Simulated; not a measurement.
**Run report: InCl₂O (charge +1), geometry relaxation**

The run: geometry relaxation of InCl₂O, charge +1. Method and program: wB97X-V/def2-SVP, RKS, core potentials def2-SVP.

The geometry comes from this level: PBE0-D4/def2-TZVP. Figures and captions count atoms from 1; the log counts them from 0 in places.

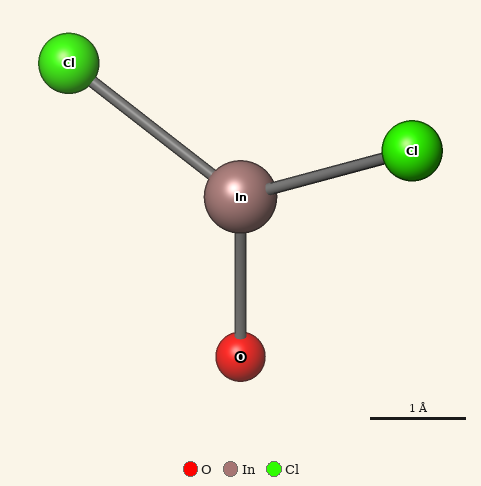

Figure 1. The structure as given in the input (ball-and-stick view, seen at a tilt). Sticks mark near contacts.

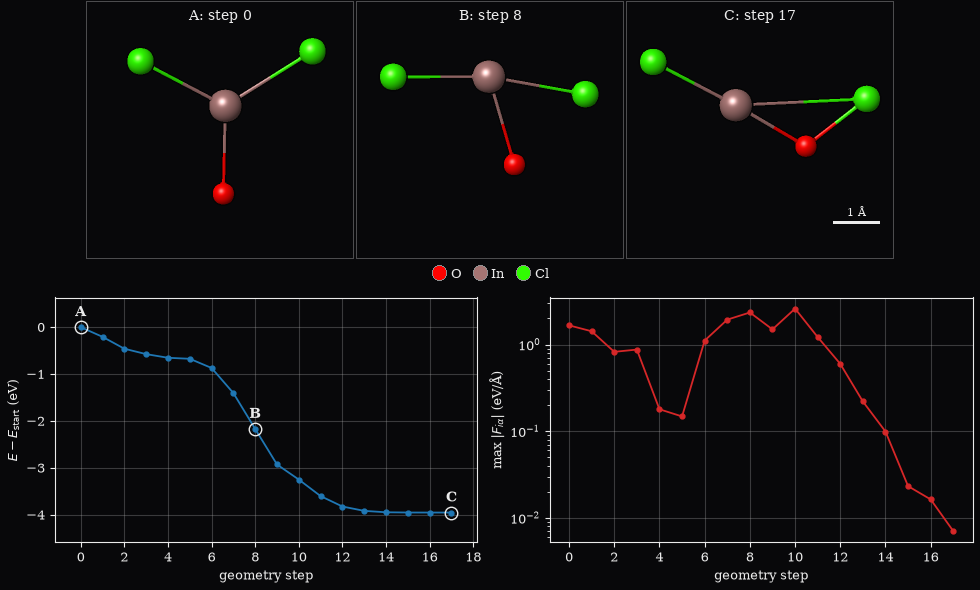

Figure 2. Frames of the relaxation (ball-and-stick view, seen at a tilt) above the curves, on which the letters mark them (the first geometry is step 0 here and step 1 in the log).

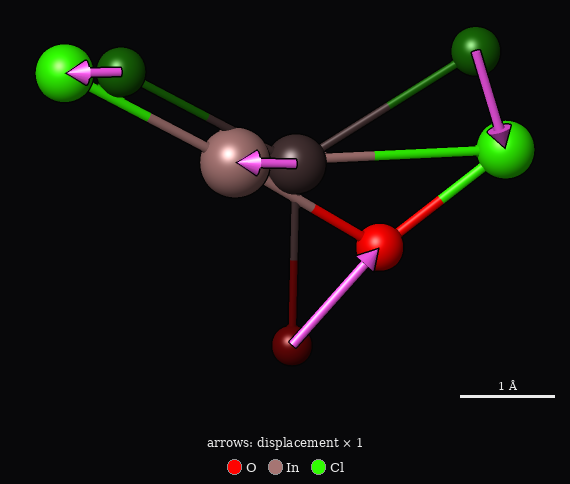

Figure 3. Start (faint) and end (solid) with the displacements as pink arrows, at true length (ball-and-stick view, seen at a tilt). The two geometries are laid on each other by the best rigid fit. The atom that moves furthest after the best rigid fit is O1 (1.41 Å). By element the largest moves are O 1.41 Å, Cl 1.15 Å, In 0.69 Å. Among the contacts that change: O1–Cl3 3.697 → 1.712 Å, In2–Cl3 2.293 → 3.053 Å, In2–Cl4 2.293 → 2.232 Å, O1–In2 1.989 → 1.946 Å. New bonds form: O1–Cl3 (3.70 → 1.71 Å). Bonds break: In2–Cl3 (2.29 → 3.05 Å). Among the angles that change: O1–In2–Cl3 119.2° → 31.1°, O1–In2–Cl4 119.2° → 177.5°, Cl3–In2–Cl4 121.6° → 151.4°. After 17 geometry steps the energy has fallen by 3.953 eV. The largest force component goes from 1.7 to 0.007 eV/Å. (Atoms are counted from 1 in the order of the input.)

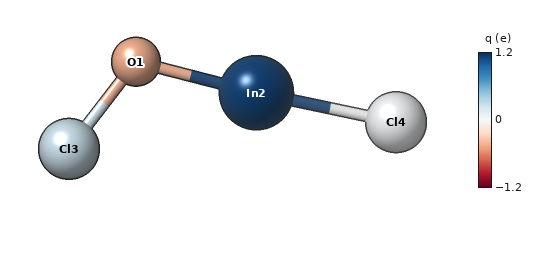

Figure 4. Mulliken charges, as the colour of each atom (ball-and-stick view, seen on its broad side; atoms are numbered from 1 in the order of the input). By element: O −0.43, In +1.15 and Cl +0.03 to +0.25 e.

The input that produced these results follows, with the program's output.

Input:
```yaml
crystal:
  periodic: [false, false, false]
  atoms:
    - symbol: O
      position_ang: [0.606300, 1.014000, 1.667600]
    - symbol: In
      position_ang: [0.031700, 0.016000, 0.045400]
    - symbol: Cl
      position_ang: [0.741600, -2.145000, -0.248200]
    - symbol: Cl
      position_ang: [-1.324100, 1.054700, -1.485200]
basis:
  gaussian: {orbitals: def2-SVP}
hamiltonian: {xc: {name: wB97X-V}}
relax: {}
total_charge: 1
```

Run as:
```bash
dft run in.yaml --threads 1 --pin off --max-ram 3480MiB --events-out events.jsonl --progress --plain --runs-dir runs
```

Output:
```
The last accepted step is kept in runs//last_step.txt (removed where the run ends without a failure and the disk answers)
Functional definition: wB97X-V
  name "wB97X-V"
  parameter omega = 0.3/bohr
  parameter cx = 0.167
  parameter cx1 = 0.603
  parameter cx2 = 1.194
  parameter css0 = 0.556
  parameter css1 = -0.257
  parameter cos0 = 1.219
  parameter cos1 = -1.850
  parameter b = 6.0
  parameter c = 0.01
  exchange = spin_sum(e_x_unif_sr(omega)*poly(b97_u_x, 1 - cx, cx1, cx2)) + cx*exact_x_sr(omega) + exact_x_lr(omega)
  correlation = spin_sum(e_c_pw_same_spin*poly(b97_u_same, css0, css1))
      + integral(e_c_pw_opposite_spin*poly(b97_u_opposite, cos0, cos1)) + vv10(b, c)
839 factors; integrals over basis functions are off by at most 2.0e-4 eV
232 factors; integrals over basis functions are off by at most 9.8e-7 eV
mean field evaluation 1: about -32212.7885 eV, gradient 9.0e1 eV
mean field evaluation 2: about -32012.8896 eV, gradient 1.9e2 eV
mean field evaluation 4: about -32224.2795 eV, gradient 6.9e1 eV
mean field evaluation 8: about -32237.4587 eV, gradient 1.6e1 eV
mean field evaluation 16: about -32238.3738 eV, gradient 1.6e-1 eV
mean field evaluation 32: about -32238.3919 eV, gradient 1.9e-5 eV
mean field -32238.39186251 eV, -1184.7390489802 hartree, gradient 5.2e-6 eV, S^2 0.000000; 6 other end points of the search recorded, 0 dependent functions left out
the calculation of the forces begins
reference -32238.39186039 eV, -1184.7390489023 hartree; 31, 31 occupied and 45, 45 virtual orbitals, 839 factors
relax step   1: F+E_penalty+E_count = -32238.39186251 eV  Δ(F+E_penalty+E_count) = +0.000e0 eV  max|allowed force component| = 1.666e0 eV/Å  Δτ_max = 0.0000 Å  (227 SCF iters, accepted)
these checks for a lower state are left out or cut short: starts, cluster_reference, orbital_swaps, neighbouring_geometries, increment
839 factors; integrals over basis functions are off by at most 2.0e-4 eV
232 factors; integrals over basis functions are off by at most 1.1e-6 eV
mean field evaluation 64: about -32238.5981 eV, gradient 2.7e-3 eV
mean field -32238.59811167 eV, -1184.7466284972 hartree, gradient 4.7e-6 eV, S^2 0.000000; 0 other end points of the search recorded, 0 dependent functions left out
[... from here on the field's lines of each further geometry are left out, up to the last ...]
relax step   2: F+E_penalty+E_count = -32238.59811167 eV  Δ(F+E_penalty+E_count) = -2.062e-1 eV  max|allowed force component| = 1.423e0 eV/Å  Δτ_max = 0.1234 Å  (86 SCF iters, accepted)
relax step   3: F+E_penalty+E_count = -32238.85169750 eV  Δ(F+E_penalty+E_count) = -2.536e-1 eV  max|allowed force component| = 8.242e-1 eV/Å  Δτ_max = 0.1949 Å  (86 SCF iters, accepted)
relax step   4: F+E_penalty+E_count = -32238.96678042 eV  Δ(F+E_penalty+E_count) = -1.151e-1 eV  max|allowed force component| = 8.755e-1 eV/Å  Δτ_max = 0.1948 Å  (77 SCF iters, accepted)
relax step   5: F+E_penalty+E_count = -32239.04448594 eV  Δ(F+E_penalty+E_count) = -7.771e-2 eV  max|allowed force component| = 1.793e-1 eV/Å  Δτ_max = 0.0678 Å  (73 SCF iters, accepted)
relax step   6: F+E_penalty+E_count = -32239.06643310 eV  Δ(F+E_penalty+E_count) = -2.195e-2 eV  max|allowed force component| = 1.481e-1 eV/Å  Δτ_max = 0.0834 Å  (65 SCF iters, accepted)
relax step   7: F+E_penalty+E_count = -32239.26222882 eV  Δ(F+E_penalty+E_count) = -1.958e-1 eV  max|allowed force component| = 1.112e0 eV/Å  Δτ_max = 0.1956 Å  (69 SCF iters, accepted)
relax step   8: F+E_penalty+E_count = -32239.79760872 eV  Δ(F+E_penalty+E_count) = -5.354e-1 eV  max|allowed force component| = 1.939e0 eV/Å  Δτ_max = 0.1949 Å  (67 SCF iters, accepted)
relax step   9: F+E_penalty+E_count = -32240.56309165 eV  Δ(F+E_penalty+E_count) = -7.655e-1 eV  max|allowed force component| = 2.345e0 eV/Å  Δτ_max = 0.1949 Å  (51 SCF iters, accepted)
relax step  10: F+E_penalty+E_count = -32241.32014892 eV  Δ(F+E_penalty+E_count) = -7.571e-1 eV  max|allowed force component| = 1.497e0 eV/Å  Δτ_max = 0.1955 Å  (44 SCF iters, accepted)
relax step  11: F+E_penalty+E_count = -32241.64202853 eV  Δ(F+E_penalty+E_count) = -3.219e-1 eV  max|allowed force component| = 2.598e0 eV/Å  Δτ_max = 0.1948 Å  (44 SCF iters, accepted)
relax step  12: F+E_penalty+E_count = -32241.99423054 eV  Δ(F+E_penalty+E_count) = -3.522e-1 eV  max|allowed force component| = 1.221e0 eV/Å  Δτ_max = 0.1948 Å  (39 SCF iters, accepted)
relax step  13: F+E_penalty+E_count = -32242.21606516 eV  Δ(F+E_penalty+E_count) = -2.218e-1 eV  max|allowed force component| = 5.986e-1 eV/Å  Δτ_max = 0.1997 Å  (38 SCF iters, accepted)
relax step  14: F+E_penalty+E_count = -32242.30902158 eV  Δ(F+E_penalty+E_count) = -9.296e-2 eV  max|allowed force component| = 2.205e-1 eV/Å  Δτ_max = 0.1467 Å  (37 SCF iters, accepted)
relax step  15: F+E_penalty+E_count = -32242.33884560 eV  Δ(F+E_penalty+E_count) = -2.982e-2 eV  max|allowed force component| = 9.921e-2 eV/Å  Δτ_max = 0.1103 Å  (38 SCF iters, accepted)
relax step  16: F+E_penalty+E_count = -32242.34403946 eV  Δ(F+E_penalty+E_count) = -5.194e-3 eV  max|allowed force component| = 2.325e-2 eV/Å  Δτ_max = 0.0471 Å  (38 SCF iters, accepted)
relax step  17: F+E_penalty+E_count = -32242.34456477 eV  Δ(F+E_penalty+E_count) = -5.253e-4 eV  max|allowed force component| = 1.634e-2 eV/Å  Δτ_max = 0.0160 Å  (37 SCF iters, accepted)
the calculation of the forces begins
reference -32242.34492896 eV, -1184.8843214931 hartree; 31, 31 occupied and 45, 45 virtual orbitals, 841 factors
relax step  18: F+E_penalty+E_count = -32242.34493092 eV  Δ(F+E_penalty+E_count) = -3.662e-4 eV  max|allowed force component| = 7.045e-3 eV/Å  Δτ_max = 0.0211 Å  (37 SCF iters, accepted)
841 factors; integrals over basis functions are off by at most 9.2e-4 eV
232 factors; integrals over basis functions are off by at most 1.5e-6 eV
mean field -32242.34493092 eV, -1184.8843215648 hartree, gradient 2.1e-5 eV, S^2 0.000000; 1 other end points of the search recorded, 0 dependent functions left out
the calculation of the forces begins
reference -32242.34492896 eV, -1184.8843214931 hartree; 31, 31 occupied and 45, 45 virtual orbitals, 841 factors
Total energy: -32242.34492896 eV, -1184.8843214931 hartree
Atom 0 at     0.809007    -0.265836     1.135154 Å, force    -0.005534     0.003057    -0.007045 eV/Å
Atom 1 at    -0.340173     0.539291    -0.213062 Å, force     0.002581    -0.003221     0.002064 eV/Å
Atom 2 at     1.246652    -1.878460     0.764315 Å, force     0.001862    -0.000770     0.002546 eV/Å
Atom 3 at    -1.659986     1.544705    -1.706806 Å, force     0.001092     0.000935     0.002436 eV/Å
Dipole moment:    -0.184837     0.149347    -0.203408 e Å
```

Trajectory as extended XYZ (Å, eV, eV/Å), 18 frames, from step=1 to step=18:
```
4
Properties=species:S:1:pos:R:3:forces:R:3 step=1 energy=-32238.39186
O     0.6063    1.0140    1.6676    0.4524   0.7854   1.2770
In    0.0317    0.0160    0.0454   -0.5899  -1.0249  -1.6659
Cl    0.7416   -2.1450   -0.2482    0.1338   0.0193   0.2335
Cl   -1.3241    1.0547   -1.4852    0.0038   0.2203   0.1554
4
Properties=species:S:1:pos:R:3:forces:R:3 step=2 energy=-32238.59811
O     0.5962    0.9962    1.6389    0.2777   0.4812   0.7832
In    0.0002   -0.0386   -0.0435   -0.5045  -0.8744  -1.4233
Cl    0.8141   -2.1888   -0.1584    0.0183   0.3441   0.2632
Cl   -1.3550    1.1709   -1.4574    0.2086   0.0491   0.3769
4
Properties=species:S:1:pos:R:3:forces:R:3 step=3 energy=-32238.85170
O     0.5823    0.9714    1.5992    0.0471   0.0783   0.1306
In   -0.0562   -0.1363   -0.2025   -0.2926  -0.5052  -0.8242
Cl    0.9104   -2.2221   -0.0223   -0.2041   0.7207   0.1516
Cl   -1.3810    1.3266   -1.3948    0.4497  -0.2938   0.5420
4
Properties=species:S:1:pos:R:3:forces:R:3 step=4 energy=-32238.96678
O     0.5517    0.9160    1.5114   -0.0461  -0.0921  -0.1384
In   -0.1127   -0.2335   -0.3616   -0.0824  -0.1359  -0.2277
Cl    0.9928   -2.2052    0.1250   -0.4254   0.8755  -0.1081
Cl   -1.3763    1.4624   -1.2952    0.5539  -0.6475   0.4741
4
Properties=species:S:1:pos:R:3:forces:R:3 step=5 energy=-32239.04449
O     0.5340    0.8825    1.4594   -0.0094  -0.0418  -0.0438
In   -0.1255   -0.2550   -0.3971   -0.0496  -0.0511  -0.1163
Cl    0.9880   -2.1457    0.1573   -0.0518   0.1793   0.0361
Cl   -1.3410    1.4579   -1.2400    0.1108  -0.0864   0.1241
4
Properties=species:S:1:pos:R:3:forces:R:3 step=6 energy=-32239.06643
O     0.5213    0.8273    1.4011    0.0362  -0.1482  -0.0406
In   -0.1483   -0.2826   -0.4534   -0.0682   0.1168  -0.0332
Cl    1.0090   -2.0993    0.2233    0.0165   0.0744   0.0776
Cl   -1.3265    1.4943   -1.1914    0.0154  -0.0430  -0.0037
4
Properties=species:S:1:pos:R:3:forces:R:3 step=7 energy=-32239.26223
O     0.5630    0.6443    1.3459    0.3298  -1.1116  -0.2092
In   -0.2008   -0.2844   -0.5412   -0.2661   0.7953   0.1001
Cl    1.0363   -1.9673    0.3576    0.0587   0.5016   0.4363
Cl   -1.3429    1.5472   -1.1827   -0.1225  -0.1853  -0.3272
4
Properties=species:S:1:pos:R:3:forces:R:3 step=8 energy=-32239.79761
O     0.6291    0.4615    1.3311    0.4214  -1.9385  -0.6182
In   -0.2310   -0.2333   -0.5563   -0.3421   1.1176   0.1929
Cl    1.0409   -1.8550    0.4412    0.1352   0.9492   0.8653
Cl   -1.3835    1.5665   -1.2365   -0.2144  -0.1282  -0.4401
4
Properties=species:S:1:pos:R:3:forces:R:3 step=9 energy=-32240.56309
O     0.6844    0.2776    1.2977    0.4692  -2.3448  -0.8145
In   -0.2546   -0.1687   -0.5515   -0.3770   1.2041   0.1941
Cl    1.0502   -1.7565    0.5232    0.1916   1.1893   1.1209
Cl   -1.4244    1.5872   -1.2899   -0.2839  -0.0485  -0.5005
4
Properties=species:S:1:pos:R:3:forces:R:3 step=10 energy=-32241.32015
O     0.7254    0.0949    1.2416    0.4217  -1.4969  -0.3187
In   -0.2750   -0.0961   -0.5359   -0.3994   1.0798   0.0731
Cl    1.0631   -1.6598    0.6100    0.4467   0.2290   0.8910
Cl   -1.4580    1.6006   -1.3361   -0.4690   0.1882  -0.6453
4
Properties=species:S:1:pos:R:3:forces:R:3 step=11 energy=-32241.64203
O     0.7991   -0.0854    1.2410   -0.6749   1.8098   0.1134
In   -0.2950    0.0448   -0.4734    0.0598   1.0217   0.7901
Cl    1.0949   -1.6400    0.6757    0.7351  -2.5982  -0.5479
Cl   -1.5435    1.6203   -1.4637   -0.1200  -0.2333  -0.3556
4
Properties=species:S:1:pos:R:3:forces:R:3 step=12 energy=-32241.99423
O     0.8304   -0.1161    1.2718   -0.1271   0.2895  -0.0134
In   -0.2804    0.1936   -0.3486   -0.5014   1.2207   0.0003
Cl    1.0994   -1.7126    0.6341    0.3574  -0.9552  -0.0579
Cl   -1.5940    1.5748   -1.5777    0.2712  -0.5550   0.0710
4
Properties=species:S:1:pos:R:3:forces:R:3 step=13 energy=-32242.21607
O     0.8404   -0.1624    1.2568    0.0622  -0.2437  -0.0624
In   -0.2909    0.3663   -0.2490   -0.1912   0.5986   0.0901
Cl    1.1127   -1.7705    0.6167    0.1567  -0.2172   0.1111
Cl   -1.6067    1.5063   -1.6450   -0.0277  -0.1378  -0.1388
4
Properties=species:S:1:pos:R:3:forces:R:3 step=14 energy=-32242.30902
O     0.8408   -0.2072    1.2271    0.0613  -0.2110  -0.0414
In   -0.3033    0.4960   -0.1814   -0.0177   0.2205   0.1195
Cl    1.1331   -1.8114    0.6226    0.0900  -0.0549   0.1110
Cl   -1.6151    1.4623   -1.6887   -0.1336   0.0454  -0.1891
4
Properties=species:S:1:pos:R:3:forces:R:3 step=15 energy=-32242.33885
O     0.8259   -0.2446    1.1773   -0.0643   0.0097  -0.0992
In   -0.3249    0.5312   -0.1933    0.0165   0.0789   0.0803
Cl    1.1981   -1.8544    0.7006    0.0564  -0.0778   0.0402
Cl   -1.6436    1.5074   -1.7051   -0.0086  -0.0108  -0.0214
4
Properties=species:S:1:pos:R:3:forces:R:3 step=16 energy=-32242.34404
O     0.8162   -0.2607    1.1504   -0.0131   0.0105  -0.0145
In   -0.3340    0.5526   -0.1938    0.0166  -0.0233   0.0116
Cl    1.2258   -1.8722    0.7342    0.0111  -0.0089   0.0122
Cl   -1.6525    1.5200   -1.7112   -0.0146   0.0216  -0.0094
4
Properties=species:S:1:pos:R:3:forces:R:3 step=17 energy=-32242.34456
O     0.8132   -0.2632    1.1438   -0.0113   0.0103  -0.0117
In   -0.3366    0.5477   -0.2016    0.0100  -0.0163   0.0053
Cl    1.2349   -1.8753    0.7470    0.0069  -0.0058   0.0074
Cl   -1.6559    1.5305   -1.7097   -0.0055   0.0118  -0.0010
4
Properties=species:S:1:pos:R:3:forces:R:3 step=18 energy=-32242.34493
O     0.8090   -0.2658    1.1352   -0.0055   0.0031  -0.0070
In   -0.3402    0.5393   -0.2131    0.0026  -0.0032   0.0021
Cl    1.2467   -1.8785    0.7643    0.0019  -0.0008   0.0025
Cl   -1.6600    1.5447   -1.7068    0.0011   0.0009   0.0024
```

Results in brief:

| quantity | value |
| --- | --- |
| outcome | converged |
| total energy | −1184.884321 hartree |
| basis functions | 76 |
| largest force | 0.009 eV/Å |
| SCF solution under orbital rotations | stable |
| hardware | 1 thread of Intel Xeon (Sapphire Rapids), 64 GiB of memory available, shared host |
| wall time | 2.5 min |
| peak memory | 0.27 GiB |
